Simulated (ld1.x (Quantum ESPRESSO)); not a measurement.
# An RRKJ potential for zinc, from input to tests

Do these settings give a usable potential? It is generated, then checked for transferability, scattering, ghosts and hardness.

Method: ld1.x (Quantum ESPRESSO) 7.5, PBEsol, scalar-relativistic.

### Step 1. Starting point

Typed settings, in words:

```json
{
 "element": "zinc (Zn, Z = 30)",
 "type": "norm-conserving RRKJ (Kleinman–Bylander form)",
 "frozen core": "[Ne]",
 "valence charge": "20",
 "reference configuration": "3s2 3p6 3d10 4s2 4p0",
 "partial waves": "3p (bound): rc 0.70 bohr; 3d (bound): rc 0.70 bohr; 3s (bound): rc 1.00 bohr",
 "occupied shells without a wave": "4s",
 "local potential": "the s channel",
 "core correction": "not asked for"
}
```

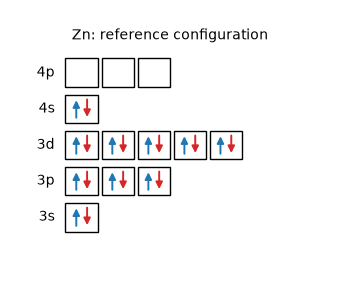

The outer shells as boxes. The arrows follow Hund's rule for the drawing; the calculation itself is spin-unpolarised.

The nodes and maxima of the atom's own shells, from an earlier all-electron run, set the scale for the radii.

All-electron outer shells of the reference configuration (PBEsol, scalar-relativistic, ld1.x):

```json
{"shell": "2s", "level (eV)": "-1157.28", "outermost node (bohr)": "0.07", "outermost maximum (bohr)": "0.19"}
{"shell": "2p", "level (eV)": "-1003.46", "outermost node (bohr)": "–", "outermost maximum (bohr)": "0.15"}
{"shell": "3s", "level (eV)": "-128.92", "outermost node (bohr)": "0.28", "outermost maximum (bohr)": "0.59"}
{"shell": "3p", "level (eV)": "-83.26", "outermost node (bohr)": "0.25", "outermost maximum (bohr)": "0.59"}
{"shell": "3d", "level (eV)": "-10.17", "outermost node (bohr)": "–", "outermost maximum (bohr)": "0.56"}
{"shell": "4s", "level (eV)": "-6.00", "outermost node (bohr)": "0.85", "outermost maximum (bohr)": "2.09"}
{"shell": "4p", "level (eV)": "-1.07", "outermost node (bohr)": "0.92", "outermost maximum (bohr)": "3.04"}
```

### Step 2. The generation run

Zn.in

```
 &input
   title='Zn', zed=30., rel=1, dft='PBESOL', iswitch=3,
   config='[Ar] 3d10 4s2 4p0',
   nld=3, rlderiv=1.10, eminld=-11.0, emaxld=5.0, deld=0.04
 /
 &inputp
   pseudotype=2, tm=.false., rho0=0.02, lloc=0,
   nlcc=.false.,
   file_pseudopw='Zn.UPF', file_wfcaegen='ae.wfc', file_wfcncgen='nc.wfc', file_beta='beta', file_chi='chi'
 /
3
3P  2  1   6.00   0.00  0.70  0.70  0.0
3D  3  2  10.00   0.00  0.70  0.70  0.0
3S  1  0   2.00   0.00  1.00  1.00  0.0
 &test
   configts(1)='3s2 3p6 3d10 4s2 4p0'
 /
```

On the command line:

```sh
$ ld1.x < Zn.in > Zn.out
```

What the program wrote to Zn.out (without the banner and most projector matrices):

```text
     Program LD1 v.7.5
     --------------------------- All-electron run ----------------------------

     Zn
     scalar relativistic calculation

     atomic number is 30.00
     dft =PBESOL   lsd =0 sic =0 latt =0  beta=0.20 tr2=1.0E-14
     Exchange-correlation= PBESOL
                           (   1   4  10   8   0   0   0)
     mesh =1201 r(mesh) =  99.36527 a.u. xmin = -7.00 dx = 0.01250
     1 Ry =  13.60569312 eV, c = 137.03599908

     n l     nl                  e(Ry)          e(Ha)          e(eV)
     1 0     1S 1( 2.00)      -699.5044      -349.7522     -9517.2419
     2 0     2S 1( 2.00)       -85.0583       -42.5292     -1157.2776
     2 1     2P 1( 6.00)       -73.7533       -36.8766     -1003.4647
     3 0     3S 1( 2.00)        -9.4756        -4.7378      -128.9227
     3 1     3P 1( 6.00)        -6.1192        -3.0596       -83.2557
     3 2     3D 1(10.00)        -0.7474        -0.3737       -10.1684
     4 0     4S 1( 2.00)        -0.4408        -0.2204        -5.9977
     4 1     4P 1( 0.00)        -0.0790        -0.0395        -1.0753

     final scf error:  5.9E-15 reached in  28 iterations

     Etot =   -3589.203378 Ry,   -1794.601689 Ha,  -48833.599715 eV

     Ekin =    3645.971382 Ry,    1822.985691 Ha,   49605.967760 eV
     Encl =   -8652.161112 Ry,   -4326.080556 Ha, -117718.648944 eV
     Eh   =    1557.122957 Ry,     778.561478 Ha,   21185.737103 eV
     Exc  =    -140.136604 Ry,     -70.068302 Ha,   -1906.655635 eV

     normalization and overlap integrals

     s(1S/1S) =  1.000000  <r> =   0.0503  <r2> =    0.0034  r(max) =   0.0329
     s(2S/2S) =  1.000000  <r> =   0.2264  <r2> =    0.0604  r(max) =   0.1894
     s(2P/2P) =  1.000000  <r> =   0.1984  <r2> =    0.0483  r(max) =   0.1513
     s(3S/3S) =  1.000000  <r> =   0.6815  <r2> =    0.5371  r(max) =   0.5908
     s(3P/3P) =  1.000000  <r> =   0.7137  <r2> =    0.6024  r(max) =   0.5908
     s(3D/3D) =  1.000000  <r> =   0.9119  <r2> =    1.1332  r(max) =   0.5620
     s(4S/4S) =  1.000000  <r> =   2.6422  <r2> =    8.2026  r(max) =   2.0882
     s(4P/4P) =  1.000000  <r> =   4.2950  <r2> =   22.8714  r(max) =   3.0383

     ------------------------ End of All-electron run ------------------------

     --------------------- Generating NC pseudopotential ---------------------

      Generating local pot.: lloc=0, matching radius rcloc =   1.0000

      Wfc   3P  rcut= 0.704  Estimated cut-off energy=      355.47 Ry
      This function has    0 nodes for 0 < r <    0.704

      Wfc   3D  rcut= 0.704  Estimated cut-off energy=      466.41 Ry
      This function has    0 nodes for 0 < r <    0.704

     ------------------- End of pseudopotential generation -------------------

     [... the all-electron block is printed once more ...]


     Computing logarithmic derivative in   1.09699
     Computing logarithmic derivative in   1.09699
     Computing the partial wave expansion
       no projector for channel:   0
     R is outside the sphere for l=    1 j= 0.00
     R is outside the sphere for l=    2 j= 0.00

     ---------------------- Testing the pseudopotential ----------------------

     Zn
     scalar relativistic calculation

     atomic number is 30.00   valence charge is 20.00
     dft =PBESOL   lsd =0 sic =0 latt =0  beta=0.20 tr2=1.0E-14
     mesh =1201 r(mesh) =  99.36527 xmin = -7.00 dx = 0.01250

     n l     nl             e AE (Ry)        e PS (Ry)    De AE-PS (Ry)
     1 0     3S   1( 2.00)       -9.47565       -9.47566        0.00001
     2 1     3P   1( 6.00)       -6.11918       -6.11920        0.00002
     3 2     3D   1(10.00)       -0.74737       -0.74738        0.00001
     2 0     4S   1( 2.00)       -0.44082       -0.48557        0.04474  !
     3 1     4P   1( 0.00)       -0.07904       -0.08290        0.00386

     eps = 8.2E-15  iter = 40

     Etot =   -3589.203378 Ry,   -1794.601689 Ha,  -48833.599715 eV
     Etotps =  -454.629785 Ry,    -227.314893 Ha,   -6185.553346 eV

     Ekin =     283.621681 Ry,     141.810841 Ha,    3858.869558 eV
     Encl =    -976.161801 Ry,    -488.080900 Ha,  -13281.357898 eV
     Ehrt =     403.372900 Ry,     201.686450 Ha,    5488.167898 eV
     Ecxc =     -41.200110 Ry,     -20.600055 Ha,    -560.556048 eV
     Epseu=    -124.262457 Ry,     -62.131228 Ha,   -1690.676855 eV

     ---------------------- End of pseudopotential test ----------------------
```

Run time: 1.6 s. Hardware: 1 thread of Neoverse-V2, shared host. This counts the later configuration tests of the new file too.

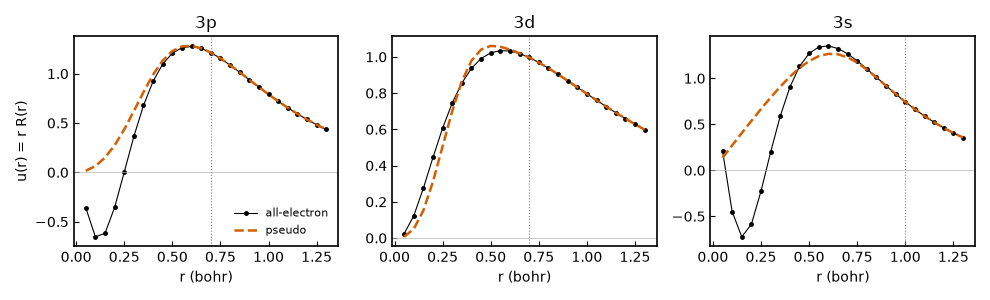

Bound waves of the atom and their pseudo partners (3p, 3d, 3s), with the matching radii dotted. The curves join 26 sampled radii, too few to resolve the innermost nodes.

### Step 3. Testing the new file in other configurations

Zn.test.in

```
 &input
   title='Zn', zed=30., rel=1, dft='PBESOL', iswitch=2,
   config='[Ar] 3d10 4s2 4p0'
 /
 &test
   file_pseudo='Zn.UPF', nconf=8,
   configts(1)='3s2 3p6 3d10 4s2 4p0',
   configts(2)='3s2 3p6 3d10 4s1 4p0',
   configts(3)='3s2 3p6 3d10 4s0 4p0',
   configts(4)='3s2 3p6 3d9 4s0 4p0',
   configts(5)='3s2 3p6 3d10 4s1 4p1',
   configts(6)='3s2 3p6 3d10 4s0 4p2',
   configts(7)='3s2 3p6 3d10 4s1.5 4p0',
   configts(8)='3s2 3p6 3d10 4s0 4p1'
 /
```

On the command line:

```sh
$ ld1.x < Zn.test.in > Zn.test.out
```

Zn.test.out, the pseudopotential blocks:

```text
     ---------------------- Testing the pseudopotential ----------------------

     Zn
     scalar relativistic calculation

     atomic number is 30.00   valence charge is 20.00
     dft =PBESOL   lsd =0 sic =0 latt =0  beta=0.20 tr2=1.0E-14
     mesh =1201 r(mesh) =  99.36527 xmin = -7.00 dx = 0.01250

     n l     nl             e AE (Ry)        e PS (Ry)    De AE-PS (Ry)
     1 0     3S   1( 2.00)       -9.47565       -9.47566        0.00001
     2 1     3P   1( 6.00)       -6.11918       -6.11920        0.00002
     3 2     3D   1(10.00)       -0.74737       -0.74738        0.00001
     2 0     4S   1( 2.00)       -0.44082       -0.48557        0.04474  !
     3 1     4P   1( 0.00)       -0.07904       -0.08290        0.00386

     eps = 7.5E-15  iter = 27

     Etot =   -3589.203378 Ry,   -1794.601689 Ha,  -48833.599715 eV
     Etotps =  -454.629786 Ry,    -227.314893 Ha,   -6185.553355 eV

     Ekin =     283.621680 Ry,     141.810840 Ha,    3858.869548 eV
     Encl =    -976.161801 Ry,    -488.080900 Ha,  -13281.357901 eV
     Ehrt =     403.372901 Ry,     201.686450 Ha,    5488.167900 eV
     Ecxc =     -41.200110 Ry,     -20.600055 Ha,    -560.556048 eV
     Epseu=    -124.262457 Ry,     -62.131228 Ha,   -1690.676853 eV

     ---------------------- End of pseudopotential test ----------------------

     ---------------------- Testing the pseudopotential ----------------------

     Zn
     [...]
     n l     nl             e AE (Ry)        e PS (Ry)    De AE-PS (Ry)
     1 0     3S   1( 2.00)      -10.18654      -10.21740        0.03087  !
     2 1     3P   1( 6.00)       -6.83114       -6.86226        0.03112  !
     3 2     3D   1(10.00)       -1.45468       -1.48496        0.03027  !
     2 0     4S   1( 1.00)       -1.02785       -1.10165        0.07380  !
     3 1     4P   1( 0.00)       -0.56657       -0.58680        0.02022  !

     eps = 5.5E-15  iter =114

     Etot =   -3588.475779 Ry,   -1794.237890 Ha,  -48823.700231 eV
     Etotps =  -453.843082 Ry,    -226.921541 Ha,   -6174.849696 eV
     dEtot_ae =       0.727599 Ry
     dEtot_ps =       0.786704 Ry,   Delta E=      -0.059106 Ry

     [...]
     ---------------------- End of pseudopotential test ----------------------

     ---------------------- Testing the pseudopotential ----------------------

     Zn
     [...]
     n l     nl             e AE (Ry)        e PS (Ry)    De AE-PS (Ry)
     1 0     3S   1( 2.00)      -11.00698      -11.07407        0.06710  !
     2 1     3P   1( 6.00)       -7.65251       -7.71994        0.06743  !
     3 2     3D   1(10.00)       -2.26633       -2.33168        0.06535  !
     2 0     4S   1( 0.00)       -1.67795       -1.78581        0.10786  !
     3 1     4P   1( 0.00)       -1.13417       -1.17599        0.04182  !

     eps = 1.7E-15  iter =139

     Etot =   -3587.127202 Ry,   -1793.563601 Ha,  -48805.351898 eV
     Etotps =  -452.404104 Ry,    -226.202052 Ha,   -6155.271410 eV
     dEtot_ae =       2.076176 Ry
     dEtot_ps =       2.225682 Ry,   Delta E=      -0.149506 Ry

     [...]
     ---------------------- End of pseudopotential test ----------------------

     ---------------------- Testing the pseudopotential ----------------------

     Zn
     [...]
     n l     nl             e AE (Ry)        e PS (Ry)    De AE-PS (Ry)
     1 0     3S   1( 2.00)      -12.54750      -12.62536        0.07785  !
     2 1     3P   1( 6.00)       -9.17772       -9.25404        0.07631  !
     3 2     3D   1( 9.00)       -3.72556       -3.79938        0.07381  !
     2 0     4S   1( 0.00)       -2.59338       -2.74474        0.15136  !
     3 1     4P   1( 0.00)       -1.93722       -1.99772        0.06050  !

     eps = 9.9E-15  iter = 25

     Etot =   -3584.149866 Ry,   -1792.074933 Ha,  -48764.843178 eV
     Etotps =  -449.356478 Ry,    -224.678239 Ha,   -6113.806342 eV
     dEtot_ae =       5.053512 Ry
     dEtot_ps =       5.273308 Ry,   Delta E=      -0.219796 Ry

     [...]
     ---------------------- End of pseudopotential test ----------------------

     ---------------------- Testing the pseudopotential ----------------------

     Zn
     [...]
     n l     nl             e AE (Ry)        e PS (Ry)    De AE-PS (Ry)
     1 0     3S   1( 2.00)       -9.64002       -9.65774        0.01772  !
     2 1     3P   1( 6.00)       -6.28402       -6.30184        0.01782  !
     3 2     3D   1(10.00)       -0.90851       -0.92552        0.01701  !
     2 0     4S   1( 1.00)       -0.54469       -0.60160        0.05691  !
     3 1     4P   1( 1.00)       -0.15388       -0.16396        0.01008  !

     eps = 6.4E-15  iter = 61

     Etot =   -3588.826618 Ry,   -1794.413309 Ha,  -48828.473630 eV
     Etotps =  -454.209097 Ry,    -227.104548 Ha,   -6179.829585 eV
     dEtot_ae =       0.376760 Ry
     dEtot_ps =       0.420689 Ry,   Delta E=      -0.043929 Ry

     [...]
     ---------------------- End of pseudopotential test ----------------------

     ---------------------- Testing the pseudopotential ----------------------

     Zn
     [...]
     n l     nl             e AE (Ry)        e PS (Ry)    De AE-PS (Ry)
     1 0     3S   1( 2.00)       -9.77825       -9.81277        0.03453  !
     2 1     3P   1( 6.00)       -6.42258       -6.45721        0.03464  !
     3 2     3D   1(10.00)       -1.04286       -1.07575        0.03289  !
     2 0     4S   1( 0.00)       -0.62447       -0.69144        0.06697  !
     3 1     4P   1( 2.00)       -0.21070       -0.22563        0.01493  !

     eps = 9.7E-15  iter = 34

     Etot =   -3588.424042 Ry,   -1794.212021 Ha,  -48822.996307 eV
     Etotps =  -453.757007 Ry,    -226.878504 Ha,   -6173.678595 eV
     dEtot_ae =       0.779336 Ry
     dEtot_ps =       0.872779 Ry,   Delta E=      -0.093443 Ry

     [...]
     ---------------------- End of pseudopotential test ----------------------

     ---------------------- Testing the pseudopotential ----------------------

     Zn
     [...]
     n l     nl             e AE (Ry)        e PS (Ry)    De AE-PS (Ry)
     1 0     3S   1( 2.00)       -9.81539       -9.83042        0.01503  !
     2 1     3P   1( 6.00)       -6.45945       -6.47463        0.01518  !
     3 2     3D   1(10.00)       -1.08586       -1.10066        0.01481  !
     2 0     4S   1( 1.50)       -0.72436       -0.78326        0.05890  !
     3 1     4P   1( 0.00)       -0.30877       -0.32027        0.01151  !

     eps = 9.4E-15  iter = 58

     Etot =   -3588.913068 Ry,   -1794.456534 Ha,  -48829.649846 eV
     Etotps =  -454.313551 Ry,    -227.156776 Ha,   -6181.250758 eV
     dEtot_ae =       0.290310 Ry
     dEtot_ps =       0.316235 Ry,   Delta E=      -0.025925 Ry

     [...]
     ---------------------- End of pseudopotential test ----------------------

     ---------------------- Testing the pseudopotential ----------------------

     Zn
     [...]
     n l     nl             e AE (Ry)        e PS (Ry)    De AE-PS (Ry)
     1 0     3S   1( 2.00)      -10.32209      -10.37278        0.05069  !
     2 1     3P   1( 6.00)       -6.96687       -7.01776        0.05089  !
     3 2     3D   1(10.00)       -1.58570       -1.63471        0.04901  !
     2 0     4S   1( 0.00)       -1.10961       -1.19526        0.08564  !
     3 1     4P   1( 1.00)       -0.63646       -0.66423        0.02778  !

     eps = 7.6E-15  iter = 42

     Etot =   -3588.008485 Ry,   -1794.004242 Ha,  -48817.342364 eV
     Etotps =  -453.320041 Ry,    -226.660020 Ha,   -6167.733361 eV
     dEtot_ae =       1.194893 Ry
     dEtot_ps =       1.309745 Ry,   Delta E=      -0.114852 Ry

     [...]
     ---------------------- End of pseudopotential test ----------------------
```

Excitation and ionisation energies from 3s2 3p6 3d10 4s2 4p0, with the error of the potential.

```tsv
valence configuration	charge	ΔE all-electron (eV)	error AE − PS (meV)
3s2 3p6 3d10 4s1 4p0	+1	9.899	-804
3s2 3p6 3d10 4s0 4p0	+2	28.248	-2034
3s2 3p6 3d9 4s0 4p0	+3	68.757	-2990
3s2 3p6 3d10 4s1 4p1	0	5.126	-598
3s2 3p6 3d10 4s0 4p2	0	10.603	-1271
3s2 3p6 3d10 4s1.5 4p0	+0.5	3.950	-353
3s2 3p6 3d10 4s0 4p1	+1	16.257	-1563
```

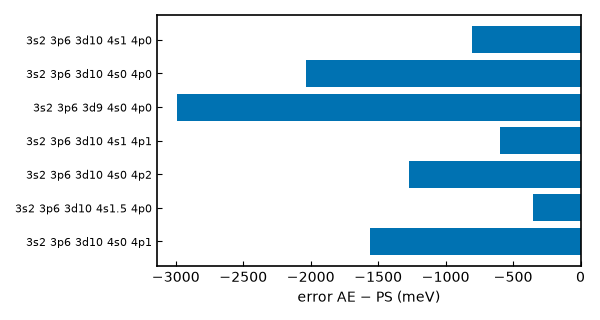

Error of the potential in each test configuration.

### Step 4. Does it scatter like the atom?

Taken from the files of the generation run. The phase is arctan(r·u′/u) with u = r·R, unwrapped, with energies in Ry. A pole is an energy at which the radial function vanishes at the test radius. The pseudo phase is shifted by a multiple of π to meet the all-electron one at the reference energy. Levels narrower than the energy grid can be missing from the poles. The last column is the largest difference on the grid between −1 and +1 Ry.

| channel | radius (bohr) | reference (Ry) | poles AE | poles PS | window around the reference with phases within 0.05 rad (Ry) | largest difference near zero (rad) |
| --- | --- | --- | --- | --- | --- | --- |
| s | 1.10 | -9.48 | -7.19 | -7.26 | below 0.2 | 0.064 |
| p | 1.10 | -6.12 | -3.52 | -3.57 | below 4.9 | 0.017 |
| d | 1.10 | -0.75 | 2.16 | 2.07 | the whole range | 0.004 |

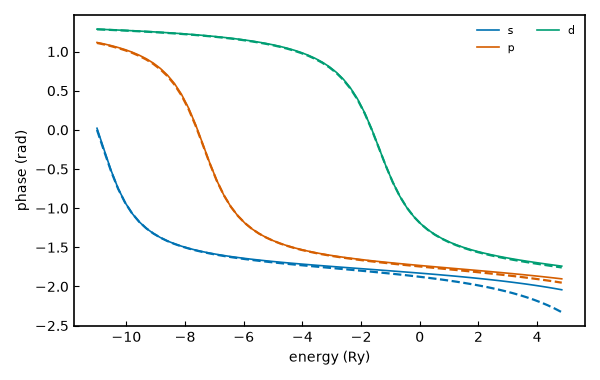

All-electron (solid) and pseudo (dashed) phases against energy.

### Step 5. Plane-wave convergence, by spherical Bessel functions

A separate test, outside the generator: the pseudo-atom's Hamiltonian at the reference potential is diagonalised in spherical Bessel functions j_l(qr) that vanish at 20 bohr, with q² up to the cutoff.

All-electron valence levels (Ry): 3p -6.1192, 4p -0.0790, 3d -0.7474, 3s -9.4756, 4s -0.4408. The lowest levels of each channel (Ry) by cutoff; the last column sums, over occupied levels, occupation times the distance from the level at 400 Ry. A positive value at high cutoff is not a bound level.

| cutoff (Ry) | p #1 | p #2 | d #1 | s #1 | s #2 | f #1 | Σ f·Δε (mRy) |
| --- | --- | --- | --- | --- | --- | --- | --- |
| 8 | -1.3481 | 0.0082 | 0.0669 | -7.4899 | -0.2767 | 0.1149 | 41158.7 |
| 15 | -2.9477 | -0.0161 | 0.0668 | -8.9217 | -0.3959 | 0.1149 | 28457.8 |
| 25 | -4.4583 | -0.0405 | 0.0666 | -9.2999 | -0.4663 | 0.1149 | 18495.2 |
| 40 | -5.5212 | -0.0630 | 0.0663 | -9.3266 | -0.4797 | 0.1149 | 12034.6 |
| 55 | -5.8956 | -0.0745 | 0.0659 | -9.4015 | -0.4805 | 0.1149 | 9633.1 |
| 90 | -5.9876 | -0.0789 | 0.0637 | -9.4683 | -0.4848 | 0.1149 | 8916.4 |
| 120 | -6.0093 | -0.0794 | -0.0096 | -9.4695 | -0.4853 | 0.1149 | 8050.3 |
| 180 | -6.0816 | -0.0818 | -0.5163 | -9.4752 | -0.4855 | 0.1149 | 2537.4 |
| 260 | -6.1173 | -0.0828 | -0.7327 | -9.4756 | -0.4856 | 0.1149 | 158.1 |
| 400 | -6.1191 | -0.0829 | -0.7474 | -9.4757 | -0.4856 | 0.1149 | 0.0 |

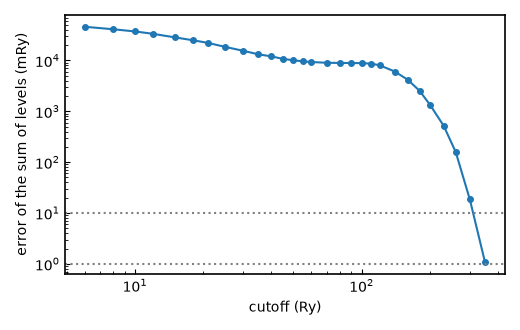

Occupation-weighted error of the valence levels against the cutoff; the dotted lines mark 10 and 1 mRy.

The sum stays within 10 mRy only somewhere over 300 Ry and within 1 mRy only somewhere over 300 Ry. The sum leaves out empty levels, which can need more. Ghost test: no level below the all-electron spectrum of its channel (p, d, s, f tested).

### Step 6. Summary of results

```
                                                quantity                               value
               cutoffs for 10 and 1 mRy, occupied levels         over 300 Ry and over 300 Ry
                                            bound ghosts                          none found
                       largest miss of a reference level                        609 meV (4s)
                            largest test error (AE − PS)  -2990 meV, for 3s2 3p6 3d9 4s0 4p0
largest phase difference near zero energy, channels read                           0.064 rad
```

Already in the reference configuration the 4s level is off by 609 meV; it has no partial wave or projector of its own. By total energies transferability is poor: the largest error is 2990 meV on 68.8 eV, for 3s2 3p6 3d9 4s0 4p0. That test lies far up in energy; among those under 40 eV, nearer to bonding, the largest error is 2034 meV. It counts as very hard, with over 300 Ry needed at the looser tolerance. The slowest occupied level is 3d: taken alone it needs over 300 Ry to come within 1 mRy, against 300 Ry for 3p. No bound ghost shows below the valence levels. Of the channels read, s scatters worst near zero energy, by up to 0.06 rad. These are tests on the free atom; a crystal test is still owed.
